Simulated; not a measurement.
## Molecular dynamics, with input and output: CH8BN (part 2 of 3)

Continued. System: CH8BN. Method: RKS B3LYP-D4/6-31G*. It belongs to a series of runs on one base structure; here: dynamics from the highest image of the converged band.

Geometry of the input (Å):
```
B  0.0080  -0.1933  0.1654
N  -0.0554  -0.2998  1.7463
H  -0.9686  -0.2493  2.1819
H  0.6576  0.1746  2.2852
H  1.0139  0.3420  -0.2121
C  -1.3780  0.0736  -0.5654
H  -2.2005  -0.5473  -0.1841
H  -1.6699  1.1232  -0.4134
H  -1.3195  -0.0892  -1.6480
H  0.3141  -1.5431  -0.0453
H  0.2372  -1.3668  0.9293
```

**Output, continued**
```
md step   104: t =    52.00 fs  T =  1481.7 K  F+E_penalty+E_count = -3334.46871930 eV  E_kin = 1.723776 eV  conserved = -3332.74494302 eV  (23 SCF iters, 3 dispersion substeps)
md step   105: t =    52.50 fs  T =  1486.3 K  F+E_penalty+E_count = -3334.47385140 eV  E_kin = 1.729057 eV  conserved = -3332.74479454 eV  (24 SCF iters, 3 dispersion substeps)
md step   106: t =    53.00 fs  T =  1497.8 K  F+E_penalty+E_count = -3334.48735253 eV  E_kin = 1.742444 eV  conserved = -3332.74490857 eV  (24 SCF iters, 3 dispersion substeps)
md step   107: t =    53.50 fs  T =  1514.8 K  F+E_penalty+E_count = -3334.50748162 eV  E_kin = 1.762238 eV  conserved = -3332.74524385 eV  (23 SCF iters, 3 dispersion substeps)
md step   108: t =    54.00 fs  T =  1533.0 K  F+E_penalty+E_count = -3334.52904882 eV  E_kin = 1.783383 eV  conserved = -3332.74566540 eV  (24 SCF iters, 3 dispersion substeps)
md step   109: t =    54.50 fs  T =  1547.0 K  F+E_penalty+E_count = -3334.54559764 eV  E_kin = 1.799634 eV  conserved = -3332.74596362 eV  (24 SCF iters, 3 dispersion substeps)
md step   110: t =    55.00 fs  T =  1553.1 K  F+E_penalty+E_count = -3334.55272508 eV  E_kin = 1.806799 eV  conserved = -3332.74592649 eV  (23 SCF iters, 3 dispersion substeps)
md step   111: t =    55.50 fs  T =  1552.2 K  F+E_penalty+E_count = -3334.55125559 eV  E_kin = 1.805751 eV  conserved = -3332.74550508 eV  (24 SCF iters, 3 dispersion substeps)
md step   112: t =    56.00 fs  T =  1549.7 K  F+E_penalty+E_count = -3334.54774093 eV  E_kin = 1.802779 eV  conserved = -3332.74496174 eV  (24 SCF iters, 3 dispersion substeps)
md step   113: t =    56.50 fs  T =  1552.1 K  F+E_penalty+E_count = -3334.55035937 eV  E_kin = 1.805627 eV  conserved = -3332.74473263 eV  (24 SCF iters, 3 dispersion substeps)
md step   114: t =    57.00 fs  T =  1562.3 K  F+E_penalty+E_count = -3334.56251143 eV  E_kin = 1.817511 eV  conserved = -3332.74500033 eV  (24 SCF iters, 3 dispersion substeps)
md step   115: t =    57.50 fs  T =  1577.1 K  F+E_penalty+E_count = -3334.58018457 eV  E_kin = 1.834686 eV  conserved = -3332.74549882 eV  (24 SCF iters, 3 dispersion substeps)
md step   116: t =    58.00 fs  T =  1590.2 K  F+E_penalty+E_count = -3334.59577122 eV  E_kin = 1.849940 eV  conserved = -3332.74583141 eV  (24 SCF iters, 3 dispersion substeps)
md step   117: t =    58.50 fs  T =  1597.2 K  F+E_penalty+E_count = -3334.60396607 eV  E_kin = 1.858128 eV  conserved = -3332.74583857 eV  (24 SCF iters, 3 dispersion substeps)
md step   118: t =    59.00 fs  T =  1597.8 K  F+E_penalty+E_count = -3334.60439998 eV  E_kin = 1.858779 eV  conserved = -3332.74562129 eV  (24 SCF iters, 3 dispersion substeps)
md step   119: t =    59.50 fs  T =  1594.5 K  F+E_penalty+E_count = -3334.60033785 eV  E_kin = 1.854975 eV  conserved = -3332.74536268 eV  (24 SCF iters, 3 dispersion substeps)
md step   120: t =    60.00 fs  T =  1590.8 K  F+E_penalty+E_count = -3334.59588901 eV  E_kin = 1.850689 eV  conserved = -3332.74520006 eV  (23 SCF iters, 3 dispersion substeps)
md step   121: t =    60.50 fs  T =  1589.0 K  F+E_penalty+E_count = -3334.59377116 eV  E_kin = 1.848578 eV  conserved = -3332.74519362 eV  (24 SCF iters, 3 dispersion substeps)
md step   122: t =    61.00 fs  T =  1589.3 K  F+E_penalty+E_count = -3334.59427131 eV  E_kin = 1.848936 eV  conserved = -3332.74533558 eV  (22 SCF iters, 3 dispersion substeps)
md step   123: t =    61.50 fs  T =  1590.1 K  F+E_penalty+E_count = -3334.59535881 eV  E_kin = 1.849807 eV  conserved = -3332.74555142 eV  (23 SCF iters, 3 dispersion substeps)
md step   124: t =    62.00 fs  T =  1588.7 K  F+E_penalty+E_count = -3334.59392092 eV  E_kin = 1.848221 eV  conserved = -3332.74569976 eV  (24 SCF iters, 3 dispersion substeps)
md step   125: t =    62.50 fs  T =  1583.7 K  F+E_penalty+E_count = -3334.58800426 eV  E_kin = 1.842377 eV  conserved = -3332.74562693 eV  (24 SCF iters, 3 dispersion substeps)
md step   126: t =    63.00 fs  T =  1576.3 K  F+E_penalty+E_count = -3334.57906161 eV  E_kin = 1.833745 eV  conserved = -3332.74531654 eV  (23 SCF iters, 3 dispersion substeps)
md step   127: t =    63.50 fs  T =  1570.4 K  F+E_penalty+E_count = -3334.57195198 eV  E_kin = 1.826937 eV  conserved = -3332.74501539 eV  (24 SCF iters, 3 dispersion substeps)
md step   128: t =    64.00 fs  T =  1569.7 K  F+E_penalty+E_count = -3334.57112087 eV  E_kin = 1.826046 eV  conserved = -3332.74507468 eV  (23 SCF iters, 3 dispersion substeps)
md step   129: t =    64.50 fs  T =  1573.0 K  F+E_penalty+E_count = -3334.57552904 eV  E_kin = 1.829982 eV  conserved = -3332.74554709 eV  (24 SCF iters, 3 dispersion substeps)
md step   130: t =    65.00 fs  T =  1574.7 K  F+E_penalty+E_count = -3334.57798573 eV  E_kin = 1.831914 eV  conserved = -3332.74607142 eV  (23 SCF iters, 3 dispersion substeps)
md step   131: t =    65.50 fs  T =  1568.0 K  F+E_penalty+E_count = -3334.57041749 eV  E_kin = 1.824173 eV  conserved = -3332.74624452 eV  (24 SCF iters, 3 dispersion substeps)
md step   132: t =    66.00 fs  T =  1550.6 K  F+E_penalty+E_count = -3334.54990288 eV  E_kin = 1.803931 eV  conserved = -3332.74597184 eV  (24 SCF iters, 3 dispersion substeps)
md step   133: t =    66.50 fs  T =  1525.7 K  F+E_penalty+E_count = -3334.52032335 eV  E_kin = 1.774874 eV  conserved = -3332.74544975 eV  (24 SCF iters, 3 dispersion substeps)
md step   134: t =    67.00 fs  T =  1499.6 K  F+E_penalty+E_count = -3334.48956067 eV  E_kin = 1.744602 eV  conserved = -3332.74495898 eV  (24 SCF iters, 3 dispersion substeps)
md step   135: t =    67.50 fs  T =  1478.9 K  F+E_penalty+E_count = -3334.46518289 eV  E_kin = 1.720474 eV  conserved = -3332.74470885 eV  (23 SCF iters, 3 dispersion substeps)
md step   136: t =    68.00 fs  T =  1466.7 K  F+E_penalty+E_count = -3334.45110038 eV  E_kin = 1.706320 eV  conserved = -3332.74478078 eV  (24 SCF iters, 3 dispersion substeps)
md step   137: t =    68.50 fs  T =  1462.3 K  F+E_penalty+E_count = -3334.44622096 eV  E_kin = 1.701095 eV  conserved = -3332.74512608 eV  (23 SCF iters, 3 dispersion substeps)
md step   138: t =    69.00 fs  T =  1461.0 K  F+E_penalty+E_count = -3334.44522370 eV  E_kin = 1.699644 eV  conserved = -3332.74557937 eV  (23 SCF iters, 3 dispersion substeps)
md step   139: t =    69.50 fs  T =  1457.3 K  F+E_penalty+E_count = -3334.44121735 eV  E_kin = 1.695323 eV  conserved = -3332.74589409 eV  (23 SCF iters, 3 dispersion substeps)
md step   140: t =    70.00 fs  T =  1447.4 K  F+E_penalty+E_count = -3334.42960981 eV  E_kin = 1.683766 eV  conserved = -3332.74584356 eV  (23 SCF iters, 3 dispersion substeps)
md step   141: t =    70.50 fs  T =  1432.1 K  F+E_penalty+E_count = -3334.41147583 eV  E_kin = 1.666071 eV  conserved = -3332.74540466 eV  (23 SCF iters, 3 dispersion substeps)
md step   142: t =    71.00 fs  T =  1417.3 K  F+E_penalty+E_count = -3334.39366502 eV  E_kin = 1.648787 eV  conserved = -3332.74487828 eV  (23 SCF iters, 3 dispersion substeps)
md step   143: t =    71.50 fs  T =  1409.3 K  F+E_penalty+E_count = -3334.38417588 eV  E_kin = 1.639491 eV  conserved = -3332.74468469 eV  (25 SCF iters, 3 dispersion substeps)
md step   144: t =    72.00 fs  T =  1410.6 K  F+E_penalty+E_count = -3334.38599896 eV  E_kin = 1.641063 eV  conserved = -3332.74493569 eV  (25 SCF iters, 3 dispersion substeps)
md step   145: t =    72.50 fs  T =  1418.4 K  F+E_penalty+E_count = -3334.39545778 eV  E_kin = 1.650122 eV  conserved = -3332.74533539 eV  (25 SCF iters, 3 dispersion substeps)
md step   146: t =    73.00 fs  T =  1427.7 K  F+E_penalty+E_count = -3334.40642684 eV  E_kin = 1.660881 eV  conserved = -3332.74554585 eV  (23 SCF iters, 3 dispersion substeps)
md step   147: t =    73.50 fs  T =  1435.4 K  F+E_penalty+E_count = -3334.41538724 eV  E_kin = 1.669898 eV  conserved = -3332.74548955 eV  (24 SCF iters, 3 dispersion substeps)
md step   148: t =    74.00 fs  T =  1442.0 K  F+E_penalty+E_count = -3334.42284533 eV  E_kin = 1.677542 eV  conserved = -3332.74530293 eV  (23 SCF iters, 3 dispersion substeps)
md step   149: t =    74.50 fs  T =  1449.5 K  F+E_penalty+E_count = -3334.43145338 eV  E_kin = 1.686300 eV  conserved = -3332.74515381 eV  (23 SCF iters, 3 dispersion substeps)
md step   150: t =    75.00 fs  T =  1459.8 K  F+E_penalty+E_count = -3334.44342586 eV  E_kin = 1.698286 eV  conserved = -3332.74513985 eV  (23 SCF iters, 3 dispersion substeps)
md step   151: t =    75.50 fs  T =  1473.0 K  F+E_penalty+E_count = -3334.45892702 eV  E_kin = 1.713648 eV  conserved = -3332.74527857 eV  (23 SCF iters, 3 dispersion substeps)
md step   152: t =    76.00 fs  T =  1487.3 K  F+E_penalty+E_count = -3334.47573904 eV  E_kin = 1.730216 eV  conserved = -3332.74552316 eV  (23 SCF iters, 3 dispersion substeps)
md step   153: t =    76.50 fs  T =  1499.4 K  F+E_penalty+E_count = -3334.49003531 eV  E_kin = 1.744270 eV  conserved = -3332.74576501 eV  (24 SCF iters, 3 dispersion substeps)
md step   154: t =    77.00 fs  T =  1506.3 K  F+E_penalty+E_count = -3334.49817435 eV  E_kin = 1.752331 eV  conserved = -3332.74584378 eV  (23 SCF iters, 3 dispersion substeps)
md step   155: t =    77.50 fs  T =  1507.4 K  F+E_penalty+E_count = -3334.49921369 eV  E_kin = 1.753588 eV  conserved = -3332.74562596 eV  (23 SCF iters, 3 dispersion substeps)
md step   156: t =    78.00 fs  T =  1505.7 K  F+E_penalty+E_count = -3334.49680068 eV  E_kin = 1.751634 eV  conserved = -3332.74516659 eV  (25 SCF iters, 3 dispersion substeps)
md step   157: t =    78.50 fs  T =  1507.1 K  F+E_penalty+E_count = -3334.49806802 eV  E_kin = 1.753274 eV  conserved = -3332.74479369 eV  (25 SCF iters, 3 dispersion substeps)
md step   158: t =    79.00 fs  T =  1516.1 K  F+E_penalty+E_count = -3334.50862299 eV  E_kin = 1.763754 eV  conserved = -3332.74486909 eV  (25 SCF iters, 3 dispersion substeps)
md step   159: t =    79.50 fs  T =  1531.7 K  F+E_penalty+E_count = -3334.52730111 eV  E_kin = 1.781918 eV  conserved = -3332.74538327 eV  (25 SCF iters, 3 dispersion substeps)
md step   160: t =    80.00 fs  T =  1547.6 K  F+E_penalty+E_count = -3334.54633883 eV  E_kin = 1.800402 eV  conserved = -3332.74593647 eV  (25 SCF iters, 3 dispersion substeps)
md step   161: t =    80.50 fs  T =  1556.8 K  F+E_penalty+E_count = -3334.55719491 eV  E_kin = 1.811042 eV  conserved = -3332.74615311 eV  (23 SCF iters, 3 dispersion substeps)
md step   162: t =    81.00 fs  T =  1556.1 K  F+E_penalty+E_count = -3334.55624144 eV  E_kin = 1.810271 eV  conserved = -3332.74597073 eV  (23 SCF iters, 3 dispersion substeps)
md step   163: t =    81.50 fs  T =  1547.6 K  F+E_penalty+E_count = -3334.54597775 eV  E_kin = 1.800410 eV  conserved = -3332.74556824 eV  (24 SCF iters, 3 dispersion substeps)
md step   164: t =    82.00 fs  T =  1536.4 K  F+E_penalty+E_count = -3334.53247574 eV  E_kin = 1.787304 eV  conserved = -3332.74517155 eV  (24 SCF iters, 3 dispersion substeps)
md step   165: t =    82.50 fs  T =  1527.4 K  F+E_penalty+E_count = -3334.52186634 eV  E_kin = 1.776925 eV  conserved = -3332.74494182 eV  (23 SCF iters, 3 dispersion substeps)
md step   166: t =    83.00 fs  T =  1523.9 K  F+E_penalty+E_count = -3334.51771702 eV  E_kin = 1.772766 eV  conserved = -3332.74495129 eV  (23 SCF iters, 3 dispersion substeps)
md step   167: t =    83.50 fs  T =  1525.5 K  F+E_penalty+E_count = -3334.51983819 eV  E_kin = 1.774655 eV  conserved = -3332.74518308 eV  (24 SCF iters, 3 dispersion substeps)
md step   168: t =    84.00 fs  T =  1529.3 K  F+E_penalty+E_count = -3334.52459145 eV  E_kin = 1.779069 eV  conserved = -3332.74552286 eV  (23 SCF iters, 3 dispersion substeps)
md step   169: t =    84.50 fs  T =  1530.9 K  F+E_penalty+E_count = -3334.52678016 eV  E_kin = 1.781010 eV  conserved = -3332.74576978 eV  (24 SCF iters, 3 dispersion substeps)
md step   170: t =    85.00 fs  T =  1527.6 K  F+E_penalty+E_count = -3334.52279399 eV  E_kin = 1.777062 eV  conserved = -3332.74573244 eV  (24 SCF iters, 3 dispersion substeps)
md step   171: t =    85.50 fs  T =  1519.7 K  F+E_penalty+E_count = -3334.51339124 eV  E_kin = 1.767975 eV  conserved = -3332.74541624 eV  (23 SCF iters, 3 dispersion substeps)
md step   172: t =    86.00 fs  T =  1511.4 K  F+E_penalty+E_count = -3334.50339087 eV  E_kin = 1.758278 eV  conserved = -3332.74511238 eV  (24 SCF iters, 3 dispersion substeps)
md step   173: t =    86.50 fs  T =  1506.1 K  F+E_penalty+E_count = -3334.49728241 eV  E_kin = 1.752136 eV  conserved = -3332.74514680 eV  (23 SCF iters, 3 dispersion substeps)
md step   174: t =    87.00 fs  T =  1503.5 K  F+E_penalty+E_count = -3334.49454537 eV  E_kin = 1.749055 eV  conserved = -3332.74549071 eV  (24 SCF iters, 3 dispersion substeps)
md step   175: t =    87.50 fs  T =  1499.4 K  F+E_penalty+E_count = -3334.49007150 eV  E_kin = 1.744287 eV  conserved = -3332.74578412 eV  (24 SCF iters, 3 dispersion substeps)
md step   176: t =    88.00 fs  T =  1490.2 K  F+E_penalty+E_count = -3334.47935396 eV  E_kin = 1.733607 eV  conserved = -3332.74574733 eV  (24 SCF iters, 3 dispersion substeps)
md step   177: t =    88.50 fs  T =  1476.2 K  F+E_penalty+E_count = -3334.46271832 eV  E_kin = 1.717303 eV  conserved = -3332.74541544 eV  (23 SCF iters, 3 dispersion substeps)
md step   178: t =    89.00 fs  T =  1461.3 K  F+E_penalty+E_count = -3334.44502873 eV  E_kin = 1.700009 eV  conserved = -3332.74501937 eV  (23 SCF iters, 3 dispersion substeps)
md step   179: t =    89.50 fs  T =  1450.6 K  F+E_penalty+E_count = -3334.43230400 eV  E_kin = 1.687526 eV  conserved = -3332.74477752 eV  (22 SCF iters, 3 dispersion substeps)
md step   180: t =    90.00 fs  T =  1447.1 K  F+E_penalty+E_count = -3334.42830061 eV  E_kin = 1.683506 eV  conserved = -3332.74479412 eV  (23 SCF iters, 3 dispersion substeps)
md step   181: t =    90.50 fs  T =  1450.7 K  F+E_penalty+E_count = -3334.43276388 eV  E_kin = 1.687704 eV  conserved = -3332.74505959 eV  (23 SCF iters, 3 dispersion substeps)
md step   182: t =    91.00 fs  T =  1457.9 K  F+E_penalty+E_count = -3334.44151575 eV  E_kin = 1.696040 eV  conserved = -3332.74547624 eV  (23 SCF iters, 3 dispersion substeps)
md step   183: t =    91.50 fs  T =  1463.2 K  F+E_penalty+E_count = -3334.44803538 eV  E_kin = 1.702163 eV  conserved = -3332.74587204 eV  (23 SCF iters, 3 dispersion substeps)
md step   184: t =    92.00 fs  T =  1461.5 K  F+E_penalty+E_count = -3334.44625806 eV  E_kin = 1.700230 eV  conserved = -3332.74602757 eV  (22 SCF iters, 3 dispersion substeps)
md step   185: t =    92.50 fs  T =  1451.2 K  F+E_penalty+E_count = -3334.43399873 eV  E_kin = 1.688215 eV  conserved = -3332.74578329 eV  (22 SCF iters, 3 dispersion substeps)
md step   186: t =    93.00 fs  T =  1435.5 K  F+E_penalty+E_count = -3334.41522125 eV  E_kin = 1.669999 eV  conserved = -3332.74522230 eV  (22 SCF iters, 3 dispersion substeps)
md step   187: t =    93.50 fs  T =  1421.6 K  F+E_penalty+E_count = -3334.39852769 eV  E_kin = 1.653804 eV  conserved = -3332.74472381 eV  (22 SCF iters, 3 dispersion substeps)
md step   188: t =    94.00 fs  T =  1415.5 K  F+E_penalty+E_count = -3334.39142877 eV  E_kin = 1.646765 eV  conserved = -3332.74466388 eV  (23 SCF iters, 3 dispersion substeps)
md step   189: t =    94.50 fs  T =  1418.2 K  F+E_penalty+E_count = -3334.39487064 eV  E_kin = 1.649849 eV  conserved = -3332.74502138 eV  (24 SCF iters, 3 dispersion substeps)
md step   190: t =    95.00 fs  T =  1425.3 K  F+E_penalty+E_count = -3334.40349785 eV  E_kin = 1.658067 eV  conserved = -3332.74543101 eV  (23 SCF iters, 3 dispersion substeps)
md step   191: t =    95.50 fs  T =  1431.5 K  F+E_penalty+E_count = -3334.41094702 eV  E_kin = 1.665354 eV  conserved = -3332.74559254 eV  (23 SCF iters, 3 dispersion substeps)
md step   192: t =    96.00 fs  T =  1434.6 K  F+E_penalty+E_count = -3334.41444998 eV  E_kin = 1.668966 eV  conserved = -3332.74548372 eV  (23 SCF iters, 3 dispersion substeps)
md step   193: t =    96.50 fs  T =  1435.7 K  F+E_penalty+E_count = -3334.41544034 eV  E_kin = 1.670187 eV  conserved = -3332.74525353 eV  (24 SCF iters, 3 dispersion substeps)
md step   194: t =    97.00 fs  T =  1437.5 K  F+E_penalty+E_count = -3334.41741447 eV  E_kin = 1.672359 eV  conserved = -3332.74505591 eV  (24 SCF iters, 3 dispersion substeps)
md step   195: t =    97.50 fs  T =  1442.8 K  F+E_penalty+E_count = -3334.42349756 eV  E_kin = 1.678517 eV  conserved = -3332.74498041 eV  (24 SCF iters, 3 dispersion substeps)
md step   196: t =    98.00 fs  T =  1452.6 K  F+E_penalty+E_count = -3334.43493232 eV  E_kin = 1.689878 eV  conserved = -3332.74505415 eV  (24 SCF iters, 3 dispersion substeps)
md step   197: t =    98.50 fs  T =  1465.9 K  F+E_penalty+E_count = -3334.45060627 eV  E_kin = 1.705357 eV  conserved = -3332.74524901 eV  (24 SCF iters, 3 dispersion substeps)
md step   198: t =    99.00 fs  T =  1480.3 K  F+E_penalty+E_count = -3334.46755615 eV  E_kin = 1.722087 eV  conserved = -3332.74546889 eV  (24 SCF iters, 3 dispersion substeps)
md step   199: t =    99.50 fs  T =  1493.1 K  F+E_penalty+E_count = -3334.48257152 eV  E_kin = 1.737015 eV  conserved = -3332.74555659 eV  (23 SCF iters, 3 dispersion substeps)
these checks for a lower state are left out or cut short: starts, cluster_reference, orbital_swaps, neighbouring_geometries, increment
763 factors; integrals over basis functions are off by at most 1.2e-3 eV
mean field evaluation 1152: about -3334.3237 eV, gradient 3.8e-2 eV
mean field -3334.32365947 eV, -122.5341343998 hartree, gradient 2.4e-5 eV, S^2 0.000000; 0 other end points of the search recorded, 0 dependent functions left out
the calculation of the forces begins
reference -3334.32393654 eV, -122.5341445820 hartree; 13, 13 occupied and 48, 48 virtual orbitals, 763 factors
763 factors; integrals over basis functions are off by at most 1.2e-3 eV
mean field -3334.32365947 eV, -122.5341343998 hartree, gradient 2.4e-5 eV, S^2 0.000000; 1 other end points of the search recorded, 0 dependent functions left out
the calculation of the forces begins
reference -3334.32393654 eV, -122.5341445820 hartree; 13, 13 occupied and 48, 48 virtual orbitals, 763 factors
md step   200: t =   100.00 fs  T =  1503.6 K  F+E_penalty+E_count = -3334.49462423 eV  E_kin = 1.749234 eV  conserved = -3332.74539024 eV  (23 SCF iters, 3 dispersion substeps)
```

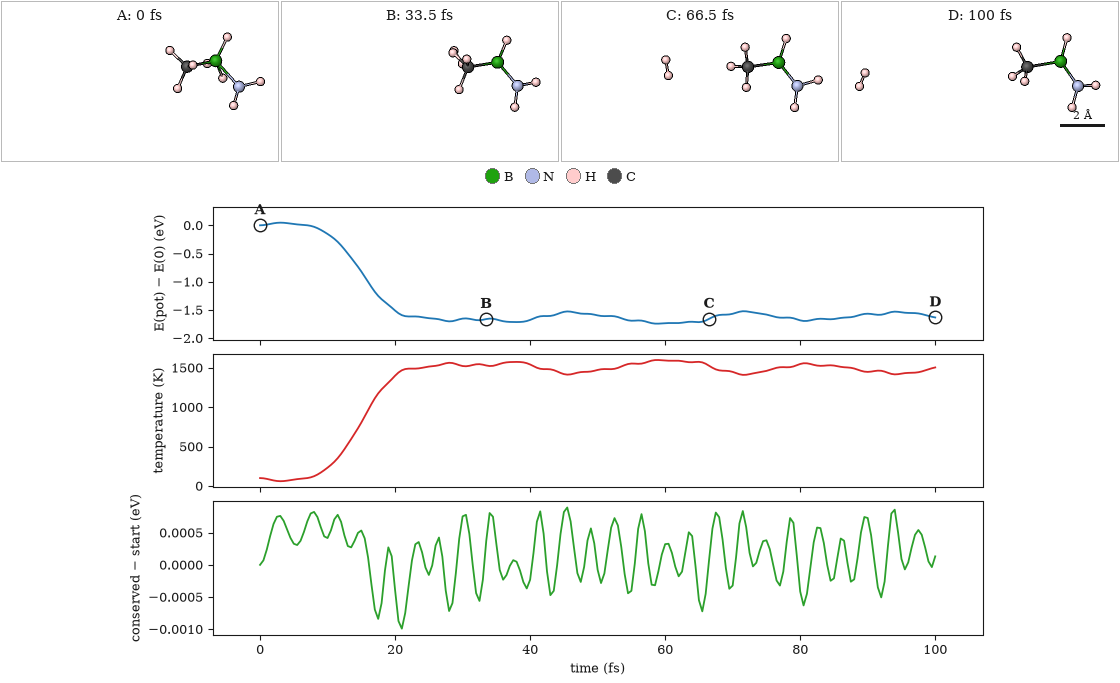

Fig. 1: Frames of the molecular dynamics (ball-and-stick, seen at a tilt) above the curves, on which the letters mark them. The trajectory kept here has 201 frames over 100 fs. The temperature starts at 100 K, ranges from 60 to 1598 K and averages 1501 K over the second half. The potential energy ends 1.633 eV below its first value. The conserved quantity stays within 0.0019 eV. After an unweighted best fit of the last frame on the first, the root-mean-square displacement is 3.98 Å, and H11 has moved furthest (8.60 Å).

Timing: the B3LYP-D4/6-31G* dynamics run behind this (11 atoms in its input) needed 2.3 min (wall time) on one thread of AMD EPYC 9R45 (Zen 5), with a peak memory of 0.13 GiB. The command was `dft run input.yaml --threads 1 --pin off --max-ram 2048MiB --backend cpu --events-out ev --progress --plain --runs-dir out`. The host was shared with other jobs. The program was a development build.
